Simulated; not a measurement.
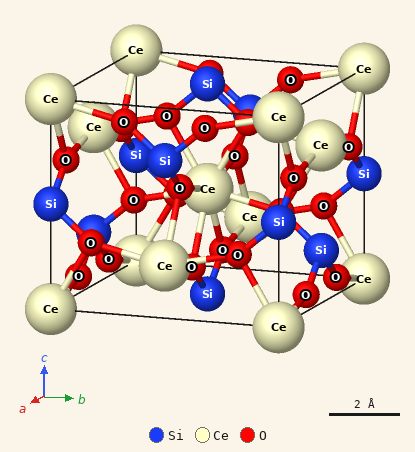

This is the input geometry for a relaxation of solid CeSiO$_{4}$ (built on the zircon type). The picture is a ball-and-stick view of the conventional cell (2 times the calculation's cell), seen slightly off an axis. Lengths and directions refer to the drawn axes.

Case: volume 12.710 Å^3/atom.

Computed with DFT r2SCAN, scalar-relativistic, plane waves, PAW.

Input
```yaml
crystal:
  lattice:
    - [-3.5070344302, 3.5070344302, 3.1000985774]
    - [3.5070344302, -3.5070344302, 3.1000985774]
    - [3.5070344302, 3.5070344302, -3.1000985774]
  atoms:
    - { symbol: Si, position: [0.5, 0.5, 0.0] }
    - { symbol: Si, position: [0.25, 0.75, 0.5] }
    - { symbol: Ce, position: [0.75, 0.25, 0.5] }
    - { symbol: Ce, position: [0.0, 0.0, 0.0] }
    - { symbol: O, position: [0.1536952644, 0.3309514121, 0.8227438523] }
    - { symbol: O, position: [0.5963047356, 0.9190485879, 0.6772561477] }
    - { symbol: O, position: [0.2417924403, 0.9190485879, 0.3227438523] }
    - { symbol: O, position: [0.5082075597, 0.3309514121, 0.1772561477] }
    - { symbol: O, position: [0.6690485879, 0.8463047356, 0.1772561477] }
    - { symbol: O, position: [0.0809514121, 0.7582075597, 0.6772561477] }
    - { symbol: O, position: [0.0809514121, 0.4036952644, 0.3227438523] }
    - { symbol: O, position: [0.6690485879, 0.4917924403, 0.8227438523] }
basis:
  ecutwfc: 500
  ecutrho_ratio: 4
kpoints:
  mp_grid: { grid: [4, 4, 4] }
hamiltonian:
  xc: r2scan
scf:
  occupations: { method: gaussian, width: 0.05 }
output:
  forces: true
  stress: true
  eigenvalues: true
relax:
  f_tol: 0.01
  max_steps: 40
  cell: { stress_tol: 0.1, fix: [volume] }
```

Run as
```bash
dft run input.yaml --threads 4 --pin off --max-ram 8192MiB --backend cpu --events-out ev --progress --plain --runs-dir out
```

Question: Where does the relaxation end?

Answer: After 3 accepted moves (4 points after the start) the energy has fallen by 1.0 meV per atom. Largest force component: 0.25 eV/Å at the start, 0.003 eV/Å at the end. Pressure: 1.02 GPa at the start and 0.01 GPa at the end. The SCF was repeated once at an unchanged geometry on a basis and grid sized afresh for the cell, which shifted the energy by less than 0.05 meV per atom at most. The largest moves relative to the cell, 0.011 Å, are those of 8 atoms (O5, O6, O7, O8 and others). O5 goes along [0 −2 1]. Ce and Si stay in place. The drawn cell changes at constant volume: a = b 7.014 → 6.994 Å (−0.3 %), c 6.200 → 6.235 Å (+0.6 %). Near-neighbour distances that change, for instance: Si1–Ce4 3.100 → 3.118 Å, Ce3–O10 2.399 → 2.416 Å, Ce3–O12 2.319 → 2.304 Å, Si1–O12 1.626 → 1.633 Å. The space group stays I4_1/amd (No. 141).

Final geometry:

```
Si Ce O
1.0
    -3.49710    3.49710    3.11773
     3.49710   -3.49710    3.11773
     3.49710    3.49710   -3.11773
Si Ce O
2 2 8
Direct
  0.50000 0.50000 0.00000
  0.25000 0.75000 0.50000
  0.75000 0.25000 0.50000
  0.00000 0.00000 0.00000
  0.15287 0.33162 0.82125
  0.59713 0.91838 0.67875
  0.23962 0.91838 0.32125
  0.51038 0.33162 0.17875
  0.66838 0.84713 0.17875
  0.08162 0.76038 0.67875
  0.08162 0.40287 0.32125
  0.66838 0.48962 0.82125
```

Limits of the set-up: 4f states are treated without a Hubbard U.

The r2SCAN fixed-volume relaxation behind this (12 atoms in its input) took 37 s of wall time on 4 threads of Arm Neoverse V1, with a peak memory of 1 GiB. The host was shared, so the time is rough. The program was a development build.
